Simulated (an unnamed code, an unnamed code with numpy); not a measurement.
# Al3GaN4 (ordered alloy, x = 0.25, cubic ordering, run in its primitive cell, cell built by hand): Seebeck coefficient, 600 K against p-type doping, fitted and tested on a withheld row

The structure was built from a prototype and need not be the compound's stable phase.

System: Al3GaN4 (ordered alloy, x = 0.25, cubic ordering, run in its primitive cell, cell built by hand), 1 Ga, 3 Al and 4 N in the cell, space group P-43m. Cell as run: a = 4.401, b = 4.401, c = 4.401 Å, angles 90.0, 90.0, 90.0°, 8 atoms.

Method: DFT r2SCAN, scalar-relativistic, plane waves, PAW; PAW set soft_1 (unnamed code). Settings shared by all rows: cutoff 500 eV. Semilocal functionals usually give gaps that are too small, and light masses that are too light along with them. Spin–orbit coupling is left out, which can shift and split bands of the heavier elements.

Boltzmann transport in rigid bands with a constant relaxation time, without phonon drag. Mean of the diagonal.

The table, with one value held back:

```csv
p-type doping (cm⁻³),"Seebeck coefficient, 600 K (μV/K)"
1.000e17,1005.4
1.000e18,806.9
3.000e18,712.3
1.000e19,608.6
3.000e19,514.1
1.000e20,410.9
3.000e20,?
1.000e21,219.1
```

**Question.** Fit the rows given and predict the Seebeck coefficient, 600 K at p-type doping = 3.000e20 cm⁻³.

**Law.** For a non-degenerate semiconductor the Seebeck coefficient moves by (k/e) ln 10 = 198 μV/K for each decade of carriers, a straight line in log10 n. Only rows with |S| over 200 μV/K (a picked bound, near the onset of degeneracy) and past any maximum of |S| are used. In symbols, S = c0 + c1 log10 n, with Seebeck coefficient, 600 K in μV/K.

**Fit.** Least squares on 7 rows: the means are 18.9934 for log10 n and 611.043 for the value; the sums about the means are Sxx = 10.5008 and Sxy = -2067.8. So c1 = Sxy/Sxx = -196.919 and c0 = 611.043 − c1 × 18.9934 = 4351.21.

```csv
p-type doping (cm⁻³),log10 n,computed,fit,computed − fit
1.000e17,17,1005.4,1003.59,1.81
1.000e18,18,806.9,806.67,0.23
3.000e18,18.477,712.3,712.74,-0.44
1.000e19,19,608.6,609.75,-1.15
3.000e19,19.477,514.1,515.82,-1.72
1.000e20,20,410.9,412.83,-1.93
1.000e21,21,219.1,215.91,3.19
```

The slope is -197 μV/K a decade, 99 % of the non-degenerate 198.

**Prediction.** At p-type doping = 3.000e20 cm⁻³, log10 n = 20.477, so the law predicts 318.90 μV/K. The computed value is 317.8 μV/K, 1.10 below the prediction (0.3 % of it). The row lies between fitted rows, so this is an interpolation. The miss is smaller than the rms residual of the fit, 1.76.

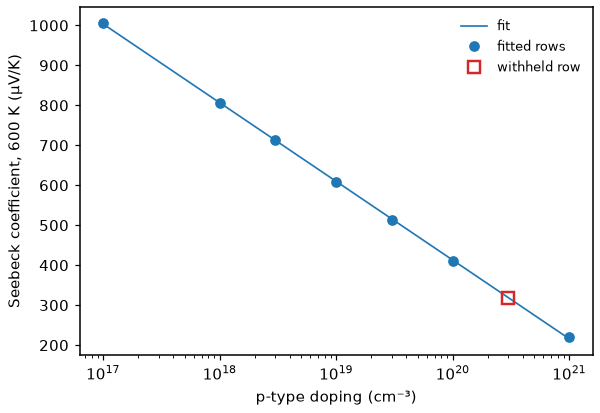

The rows, the fitted law and the withheld row.

Wall times in the study that this comes from, which may hold more runs than are used here (unnamed code, r2SCAN, Al3GaN4, 8 atoms, k-mesh 4×4×4, cutoff 500 eV), all on 4 threads of AMD EPYC (Zen 3), shared host:

| run | dense mesh | runs | wall time |
| --- | --- | --- | --- |
| SCF | – | 1 | 7.9 s |
| cell relaxation | – | 3 | 21 to 36 s each |
| SCF, dense-mesh levels and bands, from a saved state | 10×10×10 | 1 | 26 s |
| SCF and states at listed k-points, from a saved state | – | 3 | 11 to 41 s each |

Each time is that of one step. Some steps read the files of earlier runs, which need not all be listed here.

[Launcher and loader lines and one remark on files are left out of these logs.]

[Logs are printed without paths, hosts, clocks, repeated set-up lines and the standing remarks that a program may print on its own settings, such as how far it seeks lower states.]

[Hosts, paths, dates, database ids (printed as entryN), source tags and the programs' standing remarks are cut or masked in the printed files.]
